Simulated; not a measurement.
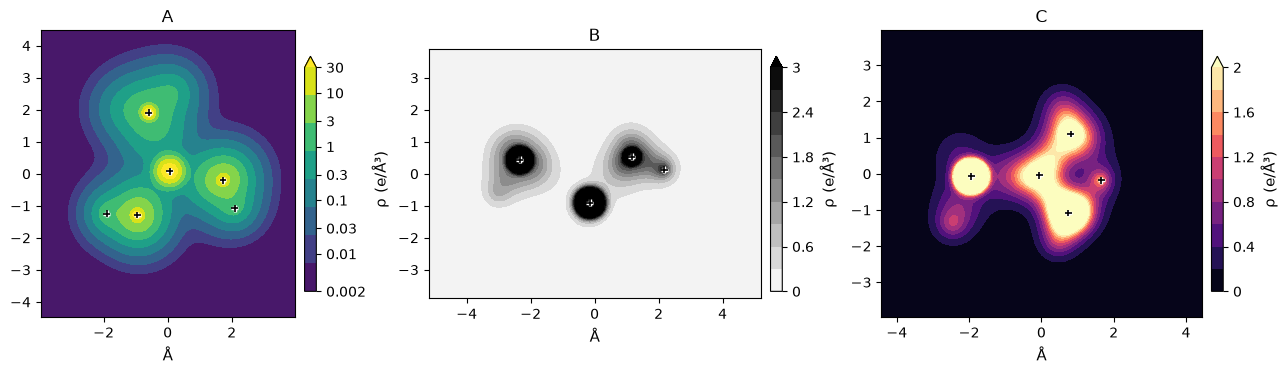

The electron density of 3 systems, each on a plane through atoms (crosses mark nuclei in the plane).

All numbers below come from RKS PBE0-D4/def2-TZVPP.

System 1: C2H7NSi, the plane of atoms C2, C3 and Si4. A transition-state structure; geometry: PBE0-D4/def2-TZVP.

```xyz
11

H    -0.1604    1.7113   -1.0832
C     1.0642    0.8699   -0.7176
C    -0.1167    0.2404   -0.1993
Si   -0.2443   -1.4016    0.7182
N    -1.1009    1.0613   -0.4808
H     1.4014    1.6726   -0.0604
H     1.8878    0.2825   -1.1176
H     0.3177   -1.2271    2.0816
H    -1.6519   -1.8696    0.8188
H     0.5645   -2.3930   -0.0328
H    -1.9616    1.0533    0.0731
```

System 2: CH6AlFS, the plane of atoms Al1, C3 and H10. The product side of a reaction path; geometry: PBE0-D4/def2-TZVP.

```xyz
10

Al    0.0863   -0.6030    0.6191
S     1.8089    0.6919   -0.7698
C    -1.5355   -0.2841   -0.4195
F     0.3109    0.3389    1.9862
H     2.7343    0.6353    0.2035
H     0.8566   -1.9941    0.6289
H     1.3717    1.8978   -0.3663
H    -1.7797    0.7793   -0.5018
H    -1.4576   -0.6915   -1.4324
H    -2.3960   -0.7705    0.0521
```

System 3: CH5AlO2···H2, the plane of atoms C3, Al1 and O4. The product side of a reaction path; geometry: PBE0-D4/def2-TZVP.

```xyz
11

Al   -0.5122    0.1941    0.2078
H     0.5984    0.5160   -2.0654
C     0.9084   -0.8916    0.9588
O    -1.7824   -0.4204   -0.7446
H     0.9693    1.0470   -1.6863
O    -0.5902    1.8397    0.6146
H     1.7700   -0.2762    1.2298
H     0.5769   -1.4021    1.8683
H     1.2481   -1.6634    0.2627
H    -1.8835   -1.3449   -0.9608
H    -1.3027    2.4020    0.3150
```

**Match each panel to its system.**

Panel A is system 3, CH5AlO2···H2: the plane holds Al, C, O and H. Al–O (1.70 Å): the density is about 0.92 e/Å³ at the midpoint. Panel B is system 2, CH6AlFS: the plane holds Al, S, C and H. C–Al (1.95 Å): ρ is about 0.72 e/Å³ halfway. Panel C is system 1, C2H7NSi: the plane holds H, C, Si and N. C–N (1.31 Å): ρ at the midpoint is about 2.6 e/Å³.

Run times: 3 timed runs behind this (PBE0-D4/def2-TZVPP; inputs of 10 to 11 atoms) took 2.2 to 3.3 s of wall time each, on 4 threads of Arm Neoverse V1 or Arm Neoverse V2. Launch command: `dft run in.yaml --threads 4 --pin off --events-out ev --progress --plain --max-ram 9574MiB`. The hosts were shared, so the times are rough. The program was a development build.
